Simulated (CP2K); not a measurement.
# The O K edge of tert-butanol in the gas phase

The O K edge of one free molecule of tert-butanol (C₄H₁₀O), computed by linear-response time-dependent DFT in CP2K (PBE with 45 % exact exchange, aug-cc-pVDZ basis) at a relaxed geometry; the core level is corrected by the GW2X method. Each line is drawn as a Gaussian of 0.5 eV full width. The dashed line marks the ionisation threshold.

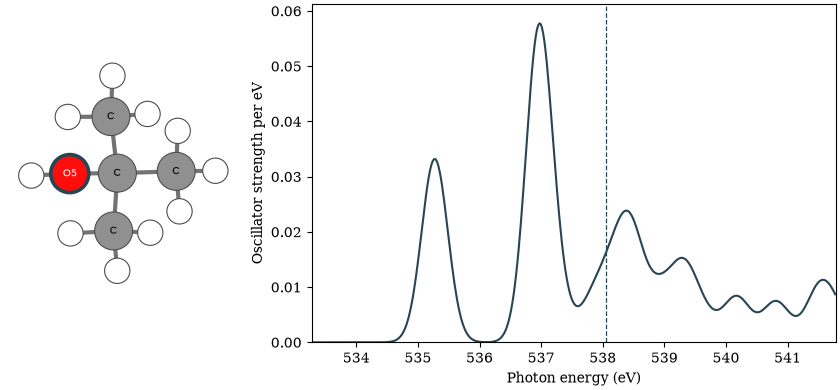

The first maximum lies at 535.3 eV, 2.8 eV below the threshold at 538.1 eV. Measured lines are widened by vibrations, which aren't included, and lines and thresholds may lie up to about 3 eV away. Above the threshold the continuum is cut into single lines by the finite basis, so their positions mean little.

Cost of the run (CP2K, core-level spectrum, PBEh(45%), all-electron, C4H10O, 15 atoms, basis aug-cc-pVDZ): 35 s of wall time on 2 threads of Intel Xeon Platinum 8488C (Sapphire Rapids), shared host.
